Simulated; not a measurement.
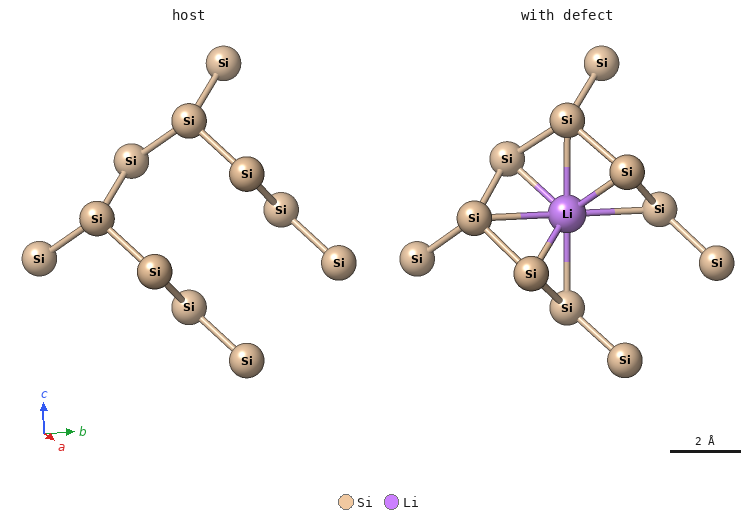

Left: perfect Si. Right: the same region with one point defect, after relaxing the atoms in a supercell of 64 sites. Style: ball-and-stick. Shown: the atoms within 4.6 Å of one point, in a slice 3.4 Å thick across the line of sight, slightly off an axis.

All numbers below come from an electronic-structure code, DFT, PBEsol, PAW, plane waves. Settings: plane-wave cutoff 420 eV; k-point mesh 1 × 1 × 1; mesh shifted by (0.25, 0.25, 0.25); collinear spin. Fermi-Dirac smearing of 0.01 eV. The axes drawn are those of the host's conventional cell.

### What kind of defect was made?

An extra lithium atom is put between the host's atoms (an interstitial).

The charge state of the cell is 0.

### How does the lattice respond?

The Li atom starts with 10 Si at 2.35 to 2.72 Å around its place and ends with 10 Si at 2.43 to 2.74 Å. Of the host's atoms, a silicon atom moves furthest from its site, by 0.09 Å. The cell's net moment is 0.94 μB.

The PBEsol relaxation behind this (65 atoms in its input) took 3.2 s (wall time) on one NVIDIA GB200 GPU, with 8 threads of Arm Neoverse V2. The machine was shared, and the program was a development build.
